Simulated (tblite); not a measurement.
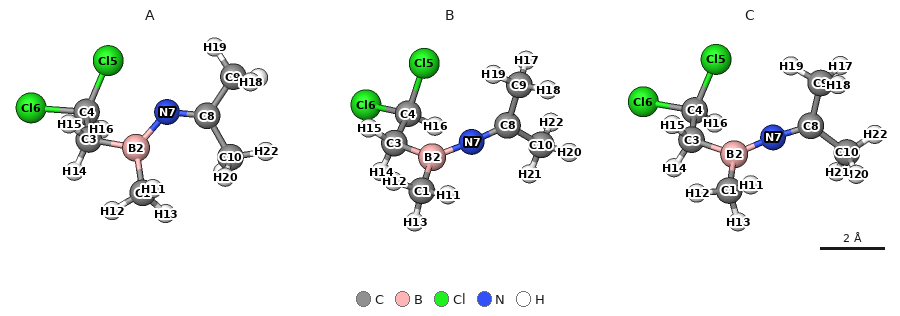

3 geometries from one relaxation of C$_{6}$H$_{12}$BCl$_{2}$N, in shuffled order. A ball-and-stick model, seen at a tilt.

All numbers below come from GFN2-xTB geometry optimisation, gas phase in tblite. 

### Order the frames from highest to lowest energy.

A, C, B. They are steps 0, 32, 147, at +32.7 kcal/mol, +5.02 kcal/mol relative to the last. Over 147 geometry steps the energy falls by 32.7 kcal/mol. H20 moves most after the best rigid fit: 2.03 Å. Largest moves by element: H 2.03 Å, Cl 1.33 Å, C 1.10 Å, N 0.95 Å, B 0.49 Å. Among the contacts that change: B2–N7 1.502 → 1.341 Å, C4–H16 1.142 → 1.091 Å, C3–H15 1.129 → 1.092 Å, C10–H22 1.122 → 1.089 Å. Among the angles between lasting bonds that change: B2–N7–C8 125.6° → 176.0°, H20–C10–H21 115.8° → 109.2°, C3–C4–Cl6 105.8° → 111.6°. Among other motions, groups turn about C8–C10 by about 50°, B2–C3 by about 40°, C1–B2 by about 40°.

Cost: the GFN2-xTB geometry optimisation behind this (22 atoms in its input) took 3 s of wall time on one thread of Arm Neoverse N1, with a peak memory of 0.18 GiB. The host was shared with other jobs.
